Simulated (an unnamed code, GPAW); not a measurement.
# A Pt chain with an Au atom on top of one atom: relaxation, then transmission at several levels, part 4 of 4

How well does a Pt chain with an Au atom on top of one atom conduct once its atoms have relaxed, and how much do cheaper levels lose?

GPAW 26.7.0 and the unnamed code; unnamed-code plane waves; relaxation of the junction with the lead ends held (the session's first sound run).

So far, transmission at the Fermi level (one spin): step 3 (plane waves, PBE) 2.18; step 5 (GPAW, szp: basis = "szp(dzp)", PBE, GPAW) 2.16; step 6 (GPAW, sz: basis = "sz(dzp)", PBE, GPAW) 2.13; step 7 (RPBE in the dzp basis: xc = "RPBE") 2.16; step 8 (without the relaxation: geometry = "as built", PBE, GPAW) 3.62.

### Step 11. Grid spacing 0.16, potential alignment off, temperature 30: h = 0.16, align = false and temperature = 30

The real-space grid carries density and potential; a coarse one breaks translation symmetry along the lead and scatters electrons that should pass. Without the shift, lead and junction are matched by their Fermi levels alone. Temperature enters only through the Fermi window.

This step: GPAW LCAO, PAW setups; Landauer transmission from Green's functions with principal layers (ASE), zero bias (GPAW 26.7.0).

Input file run.py:

```python
import json
import numpy as np
from ase import Atoms
from ase.transport.calculators import TransportCalculator
from gpaw import GPAW, FermiDirac
from gpaw.lcao.tools import get_lcao_hamiltonian
from scipy.linalg import eigh

# The junction with lead layers at both ends, along the third cell vector
device = Atoms(
    ['Pt', 'Pt', 'Pt', 'Pt', 'Pt', 'Pt', 'Pt', 'Pt', 'Pt', 'Au', 'Pt', 'Pt', 'Pt', 'Pt', 'Pt', 'Pt', 'Pt', 'Pt'],
    positions=[
        [4.50000, 4.50000, 1.20000],
        [4.50000, 4.50000, 3.60000],
        [4.50000, 4.50000, 6.00000],
        [4.50000, 4.50000, 8.40000],
        [4.50000, 4.50000, 10.80000],
        [4.50000, 4.50000, 13.20000],
        [4.09515, 4.26087, 15.62716],
        [4.58972, 4.48315, 18.05199],
        [3.69861, 5.05519, 20.40112],
        [5.55889, 3.34875, 20.40083],
        [4.58606, 4.48445, 22.74945],
        [4.09108, 4.26647, 25.17360],
        [4.50000, 4.50000, 27.60000],
        [4.50000, 4.50000, 30.00000],
        [4.50000, 4.50000, 32.40000],
        [4.50000, 4.50000, 34.80000],
        [4.50000, 4.50000, 37.20000],
        [4.50000, 4.50000, 39.60000]],
    cell=[[9.0, 0.0, 0.0], [0.0, 9.0, 0.0], [0.0, 0.0, 40.8]],
    pbc=True)

# One principal layer of the lead: the first 5 atoms of the device
lead = Atoms(
    ['Pt', 'Pt', 'Pt', 'Pt', 'Pt'],
    positions=[
        [4.50000, 4.50000, 1.20000],
        [4.50000, 4.50000, 3.60000],
        [4.50000, 4.50000, 6.00000],
        [4.50000, 4.50000, 8.40000],
        [4.50000, 4.50000, 10.80000]],
    cell=[[9.0, 0.0, 0.0], [0.0, 9.0, 0.0], [0.0, 0.0, 12.0]],
    pbc=True)

settings = dict(mode='lcao', basis='dzp', xc='PBE', h=0.16,
                occupations=FermiDirac(0.1), maxiter=250,
                mixer=dict(beta=0.1, nmaxold=8, weight=100.0),
                convergence=dict(density=0.0001))
energies = np.arange(-2, 2 + 1e-9, 0.025)
eta = 0.0001
n1, n2 = 1, 1
# k and -k transmit alike, so half of the mesh across the current serves
mesh = [(i, j) for i in range(n1) for j in range(n2) if (i, j) <= (-i % n1, -j % n2)]
weights = np.array([1 if (i, j) == (-i % n1, -j % n2) else 2 for i, j in mesh]) / (n1 * n2)

# [... helper functions left out ...]
fermi_lead = ground_state(lead, (1, 1, 10), 'lead.txt')
fermi_device = ground_state(device, (1, 1, 2), 'device.txt')
# [... loop over the mesh left out, but for ...]
        # Lead and device are aligned by their Fermi levels alone
        shift = 0.0
# [...]
kT = 8.617333e-5 * 30
bias = [0.1, 0.2, 0.5, 1.0, 1.5, 2.0]
# [... integrals and printing left out ...]
```

Started as:

```console
OMP_NUM_THREADS=1 OPENBLAS_NUM_THREADS=1 python run.py
```

Log:

```text
basis functions: device 474, principal layer 135
Fermi level: lead -4.5365 eV, device -4.3601 eV; lead shifted by 0.0000 eV
largest coupling past the next layer 8.09e-06 eV, largest misfit of the first layer 0.058 eV
  E-E_F (eV)   T (one spin)  [channel counts left out]
    -2.000    1.8425e+00
    -1.975    1.8052e+00
    -1.950    1.7685e+00
    -1.925    1.7324e+00
    -1.900    1.6971e+00
    -1.875    1.6629e+00
    -1.850    1.6297e+00
    -1.825    1.5976e+00
    -1.800    1.5666e+00
    -1.775    1.5369e+00
    -1.750    1.5087e+00
    -1.725    1.4822e+00
    -1.700    1.4583e+00
    -1.675    1.4378e+00
    -1.650    1.4224e+00
    -1.625    1.4142e+00
[...]
1.825    9.9905e-01
     1.850    9.9904e-01
     1.875    9.9903e-01
     1.900    9.9902e-01
     1.925    9.9899e-01
     1.950    9.9896e-01
     1.975    9.9892e-01
     2.000    9.9886e-01
conductance at 30 K: 2.1613 G0 a cell; thermopower 1.35 uV/K
current from the zero-bias T(E) at 0.1 V: 16.525 uA
current from the zero-bias T(E) at 0.2 V: 32.01 uA
current from the zero-bias T(E) at 0.5 V: 72.21 uA
current from the zero-bias T(E) at 1.0 V: 145.46 uA
current from the zero-bias T(E) at 1.5 V: 230.14 uA
current from the zero-bias T(E) at 2.0 V: 314.27 uA
```

Numbers from this step:

| Item | Value |
| --- | --- |
| conductance | 2.161 G₀ |
| largest misfit of the first principal layer | 0.05764 eV |
| shift that aligns the lead | 0 eV |
| transmission at the Fermi level (one spin) | 2.165 |

One spin. The transmission, zone mean by energy, zero at the Fermi level:

```
energy (eV)  transmission, zone mean
    -2.0000                     1.84
    -1.7500                     1.51
    -1.5500                     2.21
    -1.5000                     1.75
    -1.2500                     2.50
    -1.0000                     3.36
    -0.8500                     4.07
    -0.7500                     3.93
    -0.5000                     3.58
    -0.2500                     2.45
     0.0000                     2.16
     0.2500                    0.892
     0.5000                    0.635
     0.7500                    0.434
     1.0000                    0.358
     1.2500                    0.974
     1.5000                    0.999
     1.7500                    0.999
     2.0000                    0.999
```

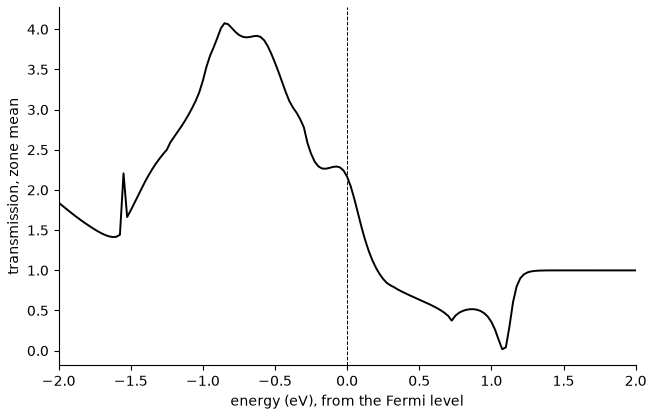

Transmission, zone mean against energy.

Not self-consistent under bias; the bias window is split evenly. Current through one cell, from the zero-bias transmission against bias:

```
bias (V)  current through one cell, from the zero-bias transmission (μA)
   0.100                                                            16.5
   0.200                                                            32.0
   0.500                                                            72.2
   1.000                                                             145
   1.500                                                             230
   2.000                                                             314
```

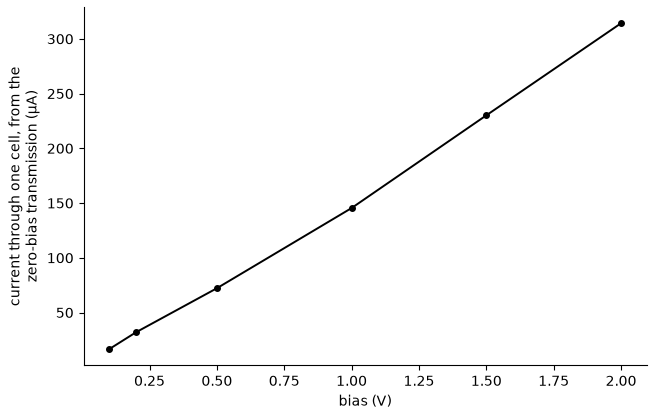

Current through one cell, from the zero-bias transmission against bias.

Transmission of the three most open eigenchannels against energy, zero at the Fermi level:

```
energy (eV)  channel 1  channel 2  channel 3
     -2.000      0.995      0.726      0.122
     -1.500      0.883      0.533      0.314
     -1.000      0.987      0.975      0.708
     -0.500      0.992      0.950      0.802
      0.000      0.984      0.674      0.482
      0.500      0.568     0.0654    0.00164
      1.000      0.358     3.8e-7    4.6e-12
      1.500      0.999     3.9e-7          0
      2.000      0.999     4.1e-7          0
```

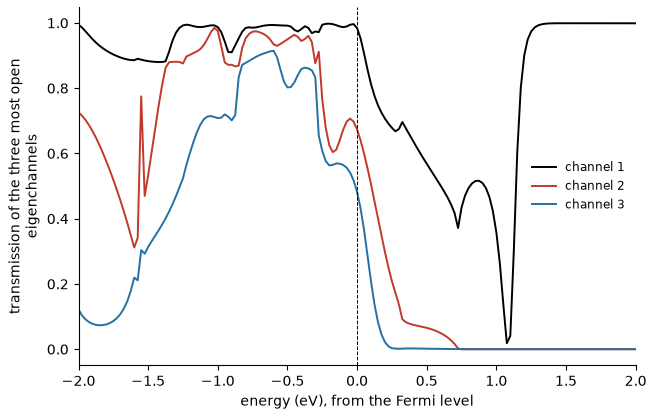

Transmission of the three most open eigenchannels against energy.

With these changes, and at 30 K in place of 300 K, the conductance is 2.16 G₀ against 2.10 in the dzp run; T at the Fermi level, which temperature doesn't enter, is 2.16 against 2.16.

### Step 12. Outcome

| Item | Value |
| --- | --- |
| conductance | 2.10 G₀ |
| transmission at the Fermi level, mean of the spins | 2.16 |
| thermopower | 13.4 μV/K |

In the dzp basis the junction conducts 2.10 G₀ at 300 K, with T = 2.16 a spin at the Fermi level; the sz basis reaches that conductance within 10 %. Relaxation moved atoms by up to 1.7 Å and took the conductance from 3.62 to 2.10 G₀, as a ratio a larger change than the step from dzp to the minimal basis. Plane waves (PBE) give T = 2.18 there. At the Fermi level the three most open eigenchannels pass 0.98, 0.67 and 0.48. The positive thermopower says that the thermally weighted transmission is larger below the Fermi level, as for hole-like transport. Measured against the first run (pw-pbe), the nearest curve is that of dzp-RPBE (r.m.s. 0.20) and the farthest that of asbuilt (1.3). Moves of this size go well beyond a change of bond lengths: the free chain atoms or the scatterer took up a new arrangement, and the name in the title describes the start. The leads kept an estimated spacing and the cell its length, so the junction may be under some tension or compression. The run had no spin polarisation, so a magnetic state, which chains and small molecules with open shells often have, wasn't tested. Spin-orbit coupling is left out, which matters for the heavy atoms here. An evenly spaced straight chain is an idealisation: free chains tend to dimerise, zigzag or, where a band edge lies near the Fermi level, turn magnetic. The currents use the zero-bias T(E) throughout, which holds only while the bias is small against the distance to the nearest feature.

[Logs are printed without paths, hosts, clocks, repeated set-up lines and the standing remarks that a program may print on its own settings, such as how far it seeks lower states.]

[Hosts, paths, dates, database ids (printed as entryN), source tags and the programs' standing remarks are cut or masked in the printed files.]
